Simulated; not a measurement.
C$_{2}$H$_{4}$O$_{3}$: several calculations on one system

## 1. Relaxation

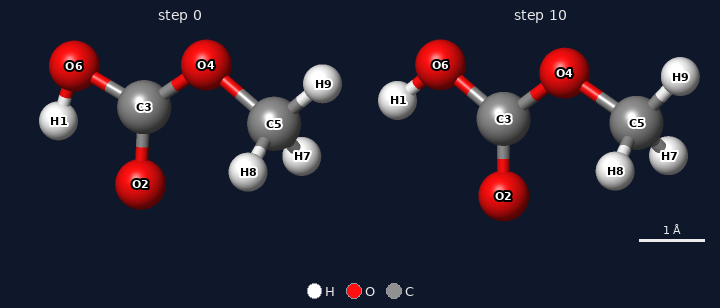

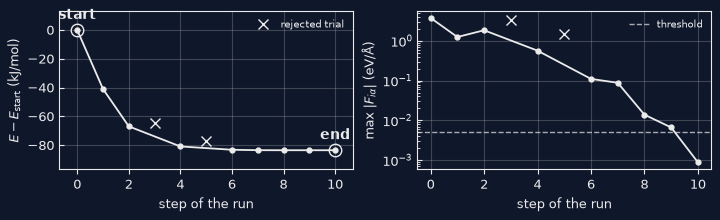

First and last geometry of a relaxation of C2H4O3 (started from a transition state, displaced along its imaginary mode), with the history of the run. A ball-and-stick model, seen at a tilt.

These are results of RKS PBE0-D4/def2-TZVP, not measurements.

Input
```yaml
crystal:
  periodic: [false, false, false]
  atoms:
    - {symbol: H, position_ang: [-1.198090, -1.379114, -1.572400]}
    - {symbol: O, position_ang: [0.261906, -1.208879, -0.751384]}
    - {symbol: C, position_ang: [-0.608600, -0.391047, -0.572567]}
    - {symbol: O, position_ang: [-0.557854, 0.652825, 0.208965]}
    - {symbol: C, position_ang: [0.721943, 0.728937, 0.872425]}
    - {symbol: O, position_ang: [-1.699900, -0.665574, -1.292311]}
    - {symbol: H, position_ang: [1.519791, 0.818816, 0.134660]}
    - {symbol: H, position_ang: [0.885639, -0.167345, 1.471585]}
    - {symbol: H, position_ang: [0.675064, 1.611480, 1.501025]}
basis:
  gaussian: {orbitals: def2-TZVP}
hamiltonian: {xc: pbe0, dispersion: d4}
relax: {f_tol: 0.005, max_steps: 200}
```

### Read the history and describe the run.

It converged. After 8 accepted moves (10 points after the start) the energy has fallen by 83.5 kJ/mol. The largest force component goes from 3.8 to 0.00089 eV/Å. The line search rejected the trial steps at points 3, 5 of the run, counted from 0. H1 moves most after the best rigid fit: 0.47 Å. By element the largest moves are H 0.47 Å, O 0.19 Å, C 0.18 Å. Near-neighbour distances that change, for instance: H1–O6 0.916 → 0.964 Å, O4–C5 1.444 → 1.425 Å, C3–O4 1.305 → 1.324 Å, O2–C3 1.208 → 1.201 Å. Bond angles that change, for instance: H1–O6–C3 83.0° → 106.0°, O2–C3–O6 111.7° → 125.1°, O4–C3–O6 121.3° → 108.5°. The run took of the order of 90 core-seconds on a shared host.

```tsv
step	E − E(0), kJ/mol	largest force component, eV/Å	note
0	0.00	3.7740	
1	-40.95	1.2530	
2	-66.91	1.8540	
3	-64.66	3.4520	rejected
4	-80.85	0.5683	
5	-77.21	1.4920	rejected
6	-83.15	0.1108	
7	-83.45	0.0884	
8	-83.48	0.0139	
9	-83.48	0.0067	
10	-83.48	0.0009
```

## 2. Relaxation

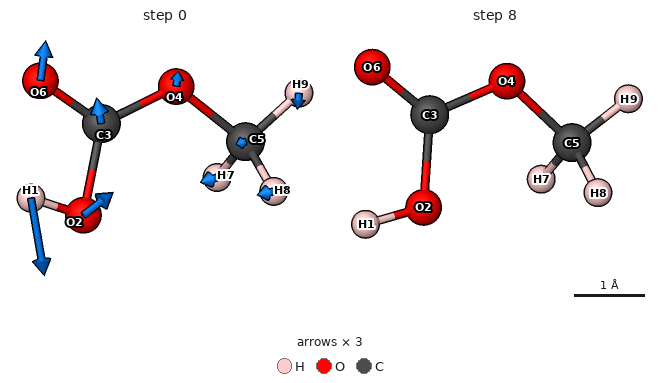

The structure of C₂H₄O₃ (started from a transition state, displaced along its imaginary mode) before (left) and after (right) a relaxation, at one scale. The blue arrows give the displacements, 3 times their true length.

Style: ball-and-stick. Shown at a tilt.

Computed with RKS PBE0-D4/def2-TZVP. Set-up: force threshold 0.005 eV/Å; at most 200 steps.

Q: What changed between the two?

A: After 7 accepted moves (8 points after the start) the energy has fallen by 80.2 kJ/mol. Largest force component: 3.6 eV/Å at the start, 0.0013 eV/Å at the end. The line search rejected the trial step at point 3 of the run, counted from 0. The largest move after the best rigid fit is that of H1, 0.39 Å. By element the largest moves are H 0.39 Å, O 0.20 Å, C 0.13 Å. Some distances before and after: H1–O2 0.903 → 0.965 Å, C3–O4 1.305 → 1.324 Å, C3–O6 1.200 → 1.195 Å. Among the angles between lasting bonds that change: H1–O2–C3 83.4° → 105.7°, O2–C3–O6 111.8° → 124.3°, O2–C3–O4 123.7° → 112.6°. The run took of the order of 80 core-seconds on a shared host.

## 3. Reaction

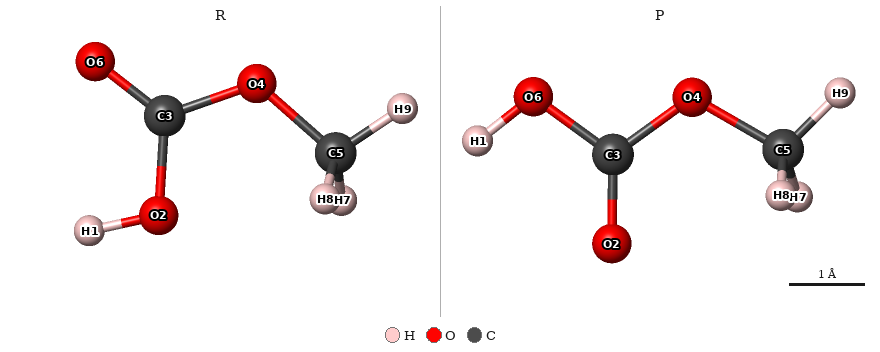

Reactant (R) and product (P) of one elementary step of C₂H₄O₃. The picture is a ball-and-stick view, seen face on.

Stationary points at PBE0-D4/def2-TZVP, single-point energies with CCSD(T)/CBS (def2-TZVPP where no basis is named). The energies are electronic, without zero-point or thermal terms, and both ends are the minima reached downhill from the saddle, with any fragments still in contact. CCSD(T)/CBS stands for a frozen-core estimate: MP2 correlation extrapolated from def2-TZVPP and def2-QZVPP, CCSD(T) minus MP2 from the smaller set.

**What is the transition state like, and how high is the barrier?**

From R over the saddle to P, a bond forms: H1–O6 (2.28 → 1.30 → 0.96 Å). A bond breaks: H1–O2 (0.96 → 1.28 → 2.29 Å). The saddle has one imaginary mode, 1895i cm⁻¹. With CCSD(T)/CBS the barrier is 146.4 kJ/mol from R and 160.9 kJ/mol from P, and P lies 14.5 kJ/mol below R.

The saddle point in the same view, with dashed sticks for the bonds that form or break:

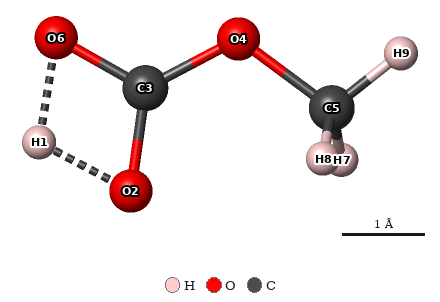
